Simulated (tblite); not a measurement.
**Geometry relaxation of C4H14Si4 (part 1 of 2)**

- system: C4H14Si4
- method: GFN2-xTB geometry optimisation, gas phase (tblite 0.8.0)

It belongs to a series of runs on one base structure; here: constitutional isomer.

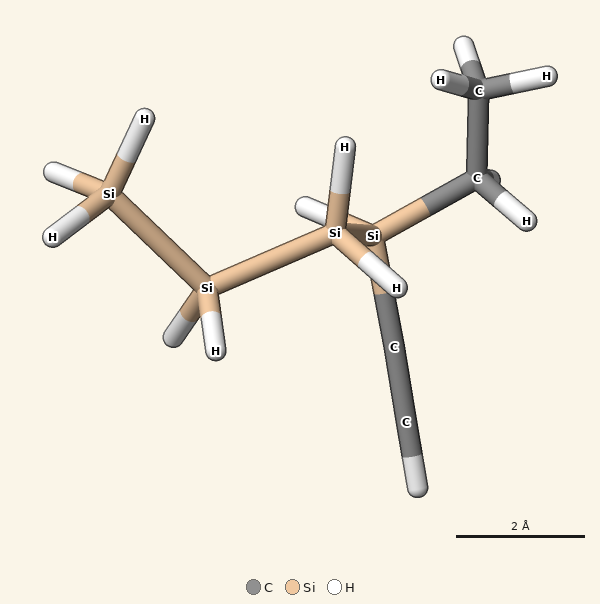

*The structure as given in the input (stick view, seen at a tilt).*

**The input**
```
{"job": {"kind": "relax", "xc": "GFN2-xTB", "basis": "xTB"}, "charge": 0, "multiplicity": 1}
C     -1.241800    -3.097700     1.681600
C     -1.160200    -1.935200     1.332900
Si    -0.997800    -0.202400     0.830000
C     -2.709800     0.347900     0.296900
C     -2.746100     1.631300    -0.427100
Si     0.426800    -0.221300    -0.912300
Si     2.510300    -0.659100    -0.309400
Si     3.900400     1.049700    -0.522500
H     -1.317000    -4.113500     1.976300
H     -0.482600     0.553000     1.968000
H     -3.346000     0.370300     1.212100
H     -3.110700    -0.516200    -0.315400
H     -3.633600     1.590600    -1.125200
H     -2.981900     2.428300     0.277800
H     -1.873200     1.841300    -1.051300
H     -0.019000    -1.332400    -1.776500
H      0.294200     1.002600    -1.718100
H      3.000500    -1.739000    -1.190600
H      2.634800    -1.187200     1.073800
H      5.208100     0.501600    -0.958200
H      4.150200     1.681700     0.794700
H      3.484100     2.025200    -1.539300
```

The first line tells a small driver script what to run in tblite; the rest is the geometry in Å.

Machine: 1 CPU thread, shared host.

Command:
```bash
OMP_NUM_THREADS=1 python <driver script> task.json out
```

**Output**
```
step      E/eV     max force
  0    -611.48832    2.474
  1    -611.64095    5.013
  2    -611.66403    3.618
  3    -611.78299    0.711
  4    -611.81228    0.368
  5    -611.87436    1.220
  6    -611.90654    0.848
  7    -611.92959    0.371
  8    -611.95027    0.497
  9    -611.97514    0.889
 10    -611.99478    0.731
 11    -612.00711    0.233
 12    -612.01363    0.203
 13    -612.01849    0.314
 14    -612.02270    0.256
 15    -612.02628    0.125
 16    -612.03008    0.173
 17    -612.03457    0.284
 18    -612.03908    0.259
 19    -612.04297    0.180
 20    -612.04643    0.193
 21    -612.04989    0.246
 22    -612.05337    0.254
 23    -612.05638    0.130
 24    -612.05885    0.111
 25    -612.06145    0.171
 26    -612.06487    0.243
 27    -612.06897    0.200
 28    -612.07300    0.159
 29    -612.07646    0.142
 30    -612.07945    0.173
 31    -612.08252    0.151
 32    -612.08601    0.155
 33    -612.09001    0.183
 34    -612.09440    0.215
 35    -612.09865    0.202
 36    -612.10170    0.141
 37    -612.10209    0.167
 38    -612.10455    0.088
 39    -612.10541    0.073
 40    -612.10711    0.064
 41    -612.10839    0.072
 42    -612.10985    0.066
 43    -612.11065    0.049
 44    -612.11107    0.044
 45    -612.11144    0.045
 46    -612.11185    0.054
 47    -612.11222    0.050
 48    -612.11255    0.047
 49    -612.11287    0.043
 50    -612.11322    0.048
 51    -612.11358    0.054
 52    -612.11385    0.034
 53    -612.11398    0.019
 54    -612.11407    0.024
 55    -612.11420    0.040
 56    -612.11439    0.040
 57    -612.11459    0.042
 58    -612.11475    0.035
 59    -612.11484    0.023
 60    -612.11492    0.024
 61    -612.11500    0.026
 62    -612.11510    0.026
 63    -612.11518    0.023
 64    -612.11524    0.017
 65    -612.11531    0.026
 66    -612.11539    0.037
 67    -612.11550    0.033
 68    -612.11559    0.018
 69    -612.11566    0.018
 70    -612.11573    0.027
 71    -612.11582    0.037
 72    -612.11593    0.038
 73    -612.11603    0.027
 74    -612.11610    0.022
 75    -612.11617    0.024
 76    -612.11624    0.027
 77    -612.11630    0.023
 78    -612.11634    0.014
 79    -612.11637    0.012
 80    -612.11639    0.017
 81    -612.11642    0.019
 82    -612.11646    0.014
 83    -612.11648    0.011
 84    -612.11650    0.011
 85    -612.11651    0.011
 86    -612.11653    0.013
 87    -612.11654    0.008
```

**Trajectory as extended XYZ (Å, eV, eV/Å), 22 of the 88 frames kept, from step=0 to step=87**
```
22
Properties=species:S:1:pos:R:3:forces:R:3 step=0 energy=-611.48832
C    -1.2418   -3.0977    1.6816    0.0750   1.0130  -0.3070
C    -1.1602   -1.9352    1.3329   -0.2190  -2.2970   0.8930
Si   -0.9978   -0.2024    0.8300    0.1820   0.6450   0.2820
C    -2.7098    0.3479    0.2969   -0.6440  -2.1630   0.9130
C    -2.7461    1.6313   -0.4271   -1.7830   0.8530  -1.3550
Si    0.4268   -0.2213   -0.9123   -1.0350  -0.0540  -0.9800
Si    2.5103   -0.6591   -0.3094    0.6800  -1.4770   0.5000
Si    3.9004    1.0497   -0.5225    1.4720   0.9270   0.0240
H    -1.3170   -4.1135    1.9763    0.0180   0.2830  -0.1030
H    -0.4826    0.5530    1.9680   -0.0200   0.1550   0.2920
H    -3.3460    0.3703    1.2121    0.1220   0.0890  -0.6870
H    -3.1107   -0.5162   -0.3154    0.2430   0.9320   0.4200
H    -3.6336    1.5906   -1.1252    0.7830   0.3160   0.4330
H    -2.9819    2.4283    0.2778    0.4870   0.2180  -0.2250
H    -1.8732    1.8413   -1.0513   -0.1500   0.0340   0.3800
H    -0.0190   -1.3324   -1.7765   -0.0220   0.1860  -0.1470
H     0.2942    1.0026   -1.7181    0.0800  -0.0260  -0.1040
H     3.0005   -1.7390   -1.1906    0.0080  -0.0410   0.1770
H     2.6348   -1.1872    1.0738   -0.1280  -0.0160  -0.2600
H     5.2081    0.5016   -0.9582   -0.1670   0.3130   0.0510
H     4.1502    1.6817    0.7947   -0.0550   0.0770  -0.3850
H     3.4841    2.0252   -1.5393    0.0720   0.0330   0.1890
22
Properties=species:S:1:pos:R:3:forces:R:3 step=4 energy=-611.81228
C    -1.2420   -3.1066    1.6846   -0.0190  -0.3450   0.1160
C    -1.1629   -1.9572    1.3526    0.0090   0.1520   0.1700
Si   -0.9908   -0.1945    0.8466    0.0330  -0.0270   0.1330
C    -2.7249    0.3141    0.3127   -0.0760  -0.0500   0.1030
C    -2.7867    1.6336   -0.4433   -0.2090   0.0230  -0.0110
Si    0.4022   -0.2268   -0.9446    0.0460  -0.0910  -0.1230
Si    2.5336   -0.6956   -0.2996    0.1280  -0.0050  -0.0820
Si    3.9460    1.0726   -0.5216    0.1510  -0.0360   0.0010
H    -1.3174   -4.1141    1.9750   -0.0120  -0.0690  -0.0090
H    -0.4834    0.5633    1.9870   -0.0330   0.1250   0.2420
H    -3.3568    0.3717    1.1969   -0.2540  -0.0240  -0.0630
H    -3.1115   -0.4959   -0.3088   -0.0820   0.0550  -0.0040
H    -3.6285    1.6058   -1.1290   -0.0900   0.1700  -0.0930
H    -2.9607    2.4407    0.2656    0.1840   0.1210  -0.1370
H    -1.8876    1.8413   -1.0314   -0.1760  -0.0650   0.1960
H    -0.0256   -1.3302   -1.7935   -0.1500  -0.0400  -0.3340
H     0.2981    1.0056   -1.7283    0.0510   0.0400  -0.1680
H     3.0061   -1.7520   -1.1866    0.1310  -0.2740   0.0270
H     2.6288   -1.1948    1.0717   -0.0770  -0.1620   0.0500
H     5.2144    0.5162   -0.9599    0.3100   0.1730  -0.0850
H     4.1507    1.6926    0.7826    0.0610   0.2400  -0.0470
H     3.4885    2.0298   -1.5302    0.0770   0.0880   0.1190
22
Properties=species:S:1:pos:R:3:forces:R:3 step=8 energy=-611.95027
C    -1.2426   -3.1368    1.6994    0.0330   0.4930  -0.0540
C    -1.1630   -1.9654    1.4201   -0.0060  -0.2970   0.1680
Si   -0.9861   -0.1946    0.8804   -0.1790  -0.0060  -0.0900
C    -2.7536    0.3119    0.3335   -0.0720   0.1890  -0.0810
C    -2.8326    1.6352   -0.4375    0.2520  -0.0150   0.0960
Si    0.4037   -0.2538   -0.9823   -0.0310  -0.0650   0.0950
Si    2.5707   -0.7173   -0.3189   -0.0520  -0.0730  -0.0690
Si    4.0013    1.0681   -0.5199    0.0680  -0.0620   0.0200
H    -1.3222   -4.1486    1.9756   -0.0060  -0.0320  -0.0200
H    -0.4994    0.5917    2.0454   -0.1450  -0.1160  -0.1620
H    -3.4307    0.3627    1.1849   -0.0570  -0.0440   0.0470
H    -3.1325   -0.4843   -0.3097    0.0260  -0.0410   0.0130
H    -3.6588    1.6511   -1.1481   -0.0320  -0.0060   0.1960
H    -2.9225    2.4796    0.2384   -0.2010   0.0210   0.1360
H    -1.9213    1.8189   -0.9955    0.1260  -0.1240  -0.2530
H    -0.0658   -1.3287   -1.8833   -0.0090   0.2070  -0.0080
H     0.3141    1.0040   -1.7702    0.0490  -0.2260   0.0650
H     3.0430   -1.8242   -1.1703    0.0640  -0.0180   0.1340
H     2.6052   -1.2365    1.0698   -0.0480   0.0120  -0.2200
H     5.3001    0.5736   -0.9819    0.0720   0.2000   0.0230
H     4.1697    1.7597    0.7627    0.0750   0.0320  -0.1010
H     3.5128    2.0529   -1.4941    0.0740  -0.0270   0.0660
22
Properties=species:S:1:pos:R:3:forces:R:3 step=12 energy=-612.01363
C    -1.2424   -3.1313    1.7185   -0.0250  -0.1410   0.0590
C    -1.1615   -1.9590    1.4655   -0.0380   0.1730  -0.0600
Si   -1.0193   -0.2005    0.8770   -0.0050  -0.0610  -0.0100
C    -2.7797    0.3257    0.3385    0.0400  -0.1070   0.0220
C    -2.8211    1.6487   -0.4284   -0.1010  -0.0520   0.0130
Si    0.3993   -0.2800   -0.9732   -0.0530  -0.0200   0.0760
Si    2.5781   -0.7324   -0.3471    0.0470   0.0620  -0.0510
Si    4.0336    1.0519   -0.5167    0.0070   0.0330  -0.0210
H    -1.3237   -4.1535    1.9676    0.0220   0.0910   0.0010
H    -0.5386    0.5811    2.0373   -0.0660  -0.0020  -0.0780
H    -3.4730    0.3530    1.1828    0.0520   0.0730  -0.0550
H    -3.1374   -0.4807   -0.3077   -0.0500   0.0720  -0.0580
H    -3.6712    1.6707   -1.1104   -0.0060  -0.0020   0.0250
H    -2.9364    2.4952    0.2494    0.1830  -0.0850  -0.0210
H    -1.9164    1.7853   -1.0250   -0.1440   0.0410   0.0850
H    -0.0883   -1.2883   -1.9285   -0.0300   0.0030   0.0080
H     0.3329    0.9587   -1.7758    0.0400   0.0000   0.0530
H     3.0760   -1.8650   -1.1373    0.0660  -0.0440  -0.0250
H     2.5835   -1.2552    1.0283   -0.0220  -0.0030   0.0260
H     5.3592    0.6418   -0.9872    0.0180   0.0820   0.0440
H     4.1962    1.7964    0.7357    0.0560  -0.0730   0.0110
H     3.5397    2.0568   -1.4649    0.0060  -0.0400  -0.0450
22
Properties=species:S:1:pos:R:3:forces:R:3 step=17 energy=-612.03457
C    -1.2473   -3.1261    1.7323    0.0070   0.2730  -0.0620
C    -1.1790   -1.9513    1.4762   -0.0490  -0.2760   0.0440
Si   -1.0329   -0.2105    0.8682   -0.0320   0.0350  -0.0250
C    -2.7890    0.3121    0.3343   -0.0410   0.1310  -0.1060
C    -2.8345    1.6407   -0.4209    0.1000  -0.0210   0.0330
Si    0.3964   -0.2967   -0.9587    0.0710  -0.0250  -0.1200
Si    2.5929   -0.7352   -0.3674    0.0160  -0.0590   0.0260
Si    4.0475    1.0534   -0.5220    0.0800   0.0280  -0.0030
H    -1.3182   -4.1453    1.9726   -0.0010  -0.1070   0.0720
H    -0.5722    0.5849    2.0166    0.0010   0.0790   0.0320
H    -3.4778    0.3644    1.1766   -0.0160  -0.0810   0.0340
H    -3.1605   -0.4698   -0.3284   -0.0680  -0.0730   0.0010
H    -3.6927    1.6769   -1.0874   -0.0840   0.0640   0.0540
H    -2.8906    2.4827    0.2634   -0.0330   0.0080   0.0750
H    -1.9434    1.7810   -1.0261    0.0460  -0.0390  -0.1270
H    -0.1077   -1.2741   -1.9405   -0.0040  -0.0170   0.0510
H     0.3525    0.9446   -1.7562    0.0130   0.0600   0.0500
H     3.1083   -1.8850   -1.1299    0.0210   0.0400  -0.0190
H     2.5700   -1.2575    1.0122    0.0210   0.0300   0.0030
H     5.3944    0.6930   -0.9771   -0.0210   0.0140   0.0150
H     4.2245    1.7873    0.7355   -0.0130  -0.0580   0.0060
H     3.5489    2.0499   -1.4748   -0.0140  -0.0070  -0.0350
22
Properties=species:S:1:pos:R:3:forces:R:3 step=21 energy=-612.04989
C    -1.2550   -3.1241    1.7441   -0.0150  -0.2400   0.0510
C    -1.2040   -1.9545    1.4753    0.0140   0.1900  -0.0620
Si   -1.0460   -0.2129    0.8531    0.0260  -0.0530   0.0130
C    -2.8051    0.3083    0.3142    0.0470  -0.1130   0.0660
C    -2.8346    1.6431   -0.4198   -0.0570   0.0240  -0.0210
Si    0.4130   -0.3108   -0.9652   -0.0390   0.0480   0.0670
Si    2.6108   -0.7435   -0.3774    0.0470   0.0620   0.0030
Si    4.0634    1.0584   -0.5295   -0.0260  -0.0290  -0.0080
H    -1.3122   -4.1473    1.9938   -0.0030   0.0820   0.0280
H    -0.6002    0.6067    2.0014   -0.0370  -0.0210  -0.0680
H    -3.4777    0.3558    1.1742   -0.0070  -0.0440  -0.0770
H    -3.1956   -0.4731   -0.3444    0.0140   0.0450   0.0450
H    -3.7237    1.6992   -1.0494    0.0490   0.1490   0.0690
H    -2.8542    2.4679    0.2914    0.0070  -0.0080  -0.0650
H    -1.9587    1.7704   -1.0565   -0.0970  -0.0340  -0.0270
H    -0.1248   -1.2746   -1.9363    0.0140  -0.0340  -0.0270
H     0.3716    0.9536   -1.7245    0.0090   0.0410  -0.0060
H     3.1401   -1.8881   -1.1329    0.0250  -0.0050  -0.0310
H     2.5670   -1.2494    1.0046    0.0480  -0.0040   0.0430
H     5.4211    0.7320   -0.9667    0.0260  -0.0370  -0.0430
H     4.2432    1.7615    0.7442   -0.0620   0.0050  -0.0070
H     3.5510    2.0407   -1.4954    0.0190  -0.0220   0.0550
22
Properties=species:S:1:pos:R:3:forces:R:3 step=25 energy=-612.06145
C    -1.2617   -3.1281    1.7545    0.0080   0.1690  -0.0240
C    -1.2227   -1.9579    1.4742    0.0320  -0.1500   0.0350
Si   -1.0530   -0.2247    0.8420   -0.0260   0.0150  -0.0510
C    -2.8117    0.2957    0.3049   -0.0620   0.0750  -0.0450
C    -2.8417    1.6421   -0.4151   -0.0080  -0.0120   0.0310
Si    0.4198   -0.3144   -0.9628    0.0380   0.0010  -0.0160
Si    2.6335   -0.7443   -0.3844   -0.0810  -0.0550   0.0080
Si    4.0809    1.0553   -0.5358    0.0370  -0.0340   0.0180
H    -1.3096   -4.1433    2.0226   -0.0220  -0.0490   0.0440
H    -0.6324    0.6216    1.9760    0.0030  -0.0200  -0.0040
H    -3.4855    0.3365    1.1604   -0.0290   0.0040   0.0620
H    -3.2217   -0.4716   -0.3521    0.0570  -0.0500  -0.0830
H    -3.7482    1.7540   -1.0047   -0.0900  -0.0180  -0.0040
H    -2.8187    2.4584    0.3024    0.1100   0.0320   0.0260
H    -1.9944    1.7514   -1.0900   -0.0230  -0.0120  -0.0040
H    -0.1329   -1.2773   -1.9385    0.0820   0.0720   0.0320
H     0.3898    0.9684   -1.7001   -0.0110  -0.0390   0.0010
H     3.1727   -1.8906   -1.1400   -0.0230   0.0500   0.0220
H     2.5779   -1.2440    1.0047    0.0690   0.0070  -0.0340
H     5.4490    0.7576   -0.9691   -0.0180  -0.0440  -0.0310
H     4.2424    1.7439    0.7476   -0.0520   0.0290  -0.0060
H     3.5578    2.0306   -1.4982    0.0070   0.0280   0.0240
22
Properties=species:S:1:pos:R:3:forces:R:3 step=29 energy=-612.07646
C    -1.2691   -3.1292    1.7707    0.0040  -0.0850   0.0650
C    -1.2289   -1.9671    1.4659    0.0260   0.0810  -0.0310
Si   -1.0688   -0.2380    0.8142   -0.1020   0.0320   0.0390
C    -2.8334    0.2877    0.2882   -0.0220   0.0090  -0.0220
C    -2.8600    1.6466   -0.4074    0.0100   0.0330  -0.0200
Si    0.4361   -0.3087   -0.9536   -0.0220   0.0050   0.0010
Si    2.6382   -0.7504   -0.3874    0.0970   0.0750   0.0110
Si    4.0999    1.0386   -0.5388   -0.0200   0.0760  -0.0070
H    -1.3146   -4.1378    2.0713   -0.0180   0.0260   0.0010
H    -0.6679    0.6269    1.9371    0.0410  -0.0060   0.0650
H    -3.4986    0.3121    1.1549   -0.0070  -0.0150  -0.0670
H    -3.2280   -0.4788   -0.3832   -0.0230   0.0700  -0.0220
H    -3.7949    1.8192   -0.9434   -0.0030  -0.0890   0.1100
H    -2.7420    2.4527    0.3159    0.0480  -0.0520  -0.0060
H    -2.0515    1.7245   -1.1328   -0.0150  -0.0030  -0.0260
H    -0.1087   -1.2631   -1.9310    0.0450  -0.0090  -0.0790
H     0.4055    0.9787   -1.6727   -0.0020   0.0220  -0.0430
H     3.1997   -1.8744   -1.1471   -0.0310  -0.0730  -0.0330
H     2.6216   -1.2350    1.0015    0.0230  -0.0560   0.0480
H     5.4707    0.7594   -0.9856   -0.0780  -0.0280   0.0410
H     4.2157    1.7308    0.7502    0.0250  -0.0100  -0.0430
H     3.5688    2.0250   -1.4886    0.0260   0.0000   0.0170
22
Properties=species:S:1:pos:R:3:forces:R:3 step=33 energy=-612.09001
C    -1.2729   -3.1277    1.7962   -0.0040   0.1090  -0.0110
C    -1.2283   -1.9728    1.4598   -0.0300  -0.0550   0.0320
Si   -1.0981   -0.2409    0.8043    0.1800  -0.0320   0.0080
C    -2.8547    0.2850    0.2700    0.0690  -0.0520   0.0240
C    -2.8713    1.6526   -0.4024    0.0460  -0.0590   0.0210
Si    0.4438   -0.3041   -0.9460    0.0270   0.0000   0.0060
Si    2.6628   -0.7465   -0.3859   -0.0940  -0.1160   0.0200
Si    4.1110    1.0420   -0.5422   -0.0580  -0.0190   0.0040
H    -1.3238   -4.1313    2.1109    0.0020   0.0190   0.0050
H    -0.6863    0.6274    1.9261   -0.0080  -0.0360   0.0230
H    -3.5197    0.2914    1.1345   -0.0820   0.0100  -0.0290
H    -3.2421   -0.4662   -0.4196   -0.0610   0.0180  -0.0370
H    -3.8372    1.8483   -0.8675    0.0270   0.0460   0.0620
H    -2.6651    2.4373    0.3240   -0.0410  -0.0060  -0.0260
H    -2.1043    1.7031   -1.1733   -0.0530   0.0200  -0.0660
H    -0.0755   -1.2508   -1.9504    0.0520   0.0220  -0.0150
H     0.4176    0.9889   -1.6644   -0.0010  -0.0250   0.0030
H     3.2099   -1.8802   -1.1571   -0.0690   0.0360   0.0300
H     2.6624   -1.2440    1.0056    0.0110  -0.0090  -0.0580
H     5.4729    0.7546   -0.9884    0.0440  -0.0260   0.0200
H     4.2049    1.7249    0.7448    0.0720   0.0570   0.0810
H     3.5836    2.0283   -1.4806   -0.0290   0.0980  -0.0970
22
Properties=species:S:1:pos:R:3:forces:R:3 step=37 energy=-612.10209
C    -1.2768   -3.1170    1.8206   -0.0170  -0.1330   0.0340
C    -1.2278   -1.9748    1.4523   -0.0130   0.1180   0.0050
Si   -1.0922   -0.2479    0.7972   -0.0830   0.0190  -0.0470
C    -2.8564    0.2712    0.2577   -0.0170   0.0100  -0.0340
C    -2.8705    1.6473   -0.3958   -0.0010  -0.0730   0.0190
Si    0.4546   -0.2951   -0.9386    0.0220  -0.0220  -0.0650
Si    2.6624   -0.7553   -0.3766   -0.0060   0.0940  -0.0220
Si    4.0995    1.0495   -0.5438    0.0060   0.0400   0.0030
H    -1.3341   -4.1157    2.1467    0.0030  -0.0180   0.0240
H    -0.6942    0.6138    1.9273   -0.0030  -0.0060   0.0280
H    -3.5487    0.2747    1.1039    0.0810  -0.0240   0.0000
H    -3.2586   -0.4478   -0.4588    0.0700  -0.0820   0.0260
H    -3.8593    1.8738   -0.7808   -0.1260   0.0640  -0.0600
H    -2.6062    2.4174    0.3194    0.0730   0.1070   0.1050
H    -2.1660    1.6926   -1.2218    0.0280  -0.0060  -0.0610
H    -0.0210   -1.2354   -1.9690   -0.0020  -0.0050   0.0040
H     0.4236    0.9943   -1.6609    0.0150   0.0080   0.0250
H     3.1908   -1.8775   -1.1652   -0.0170  -0.0360  -0.0220
H     2.7077   -1.2588    1.0057   -0.0310  -0.0370   0.0240
H     5.4631    0.7284   -0.9823   -0.0540   0.0290   0.0400
H     4.2083    1.7305    0.7524    0.0460  -0.0010  -0.0600
H     3.5912    2.0514   -1.4913    0.0270  -0.0440   0.0330
22
Properties=species:S:1:pos:R:3:forces:R:3 step=41 energy=-612.10839
C    -1.2835   -3.1176    1.8344   -0.0080   0.0430  -0.0110
C    -1.2405   -1.9749    1.4603   -0.0150  -0.0310   0.0170
Si   -1.1055   -0.2533    0.7822    0.0390  -0.0210   0.0330
C    -2.8676    0.2660    0.2428    0.0210  -0.0040   0.0030
C    -2.8798    1.6505   -0.3908   -0.0100   0.0300  -0.0310
Si    0.4636   -0.3007   -0.9431   -0.0350   0.0160   0.0540
Si    2.6714   -0.7521   -0.3827    0.0430  -0.0490   0.0310
Si    4.1088    1.0528   -0.5456   -0.0290  -0.0370   0.0110
H    -1.3349   -4.1134    2.1733    0.0010   0.0200   0.0080
H    -0.7168    0.6138    1.9178   -0.0110  -0.0390  -0.0320
H    -3.5513    0.2591    1.0938    0.0190  -0.0230   0.0270
H    -3.2643   -0.4561   -0.4736    0.0280  -0.0120  -0.0040
H    -3.8795    1.9107   -0.7380    0.0080   0.0150   0.0170
H    -2.5621    2.4090    0.3245   -0.0010  -0.0430  -0.0370
H    -2.2071    1.6826   -1.2466   -0.0080   0.0330   0.0010
H    -0.0127   -1.2288   -1.9787   -0.0140  -0.0400  -0.0470
H     0.4384    0.9985   -1.6437    0.0030   0.0330  -0.0090
H     3.1999   -1.8835   -1.1687   -0.0430   0.0450   0.0110
H     2.7166   -1.2662    1.0010   -0.0340   0.0080  -0.0450
H     5.4730    0.7455   -0.9754    0.0260  -0.0130  -0.0020
H     4.2215    1.7284    0.7471    0.0290   0.0470   0.0280
H     3.6019    2.0491   -1.4918   -0.0110   0.0230  -0.0230
```

The GFN2-xTB geometry optimisation behind this (22 atoms in its input) took 1.9 s of wall time on one thread of Arm Neoverse N1, with a peak memory of 0.18 GiB. The machine was shared, so the time is rough.
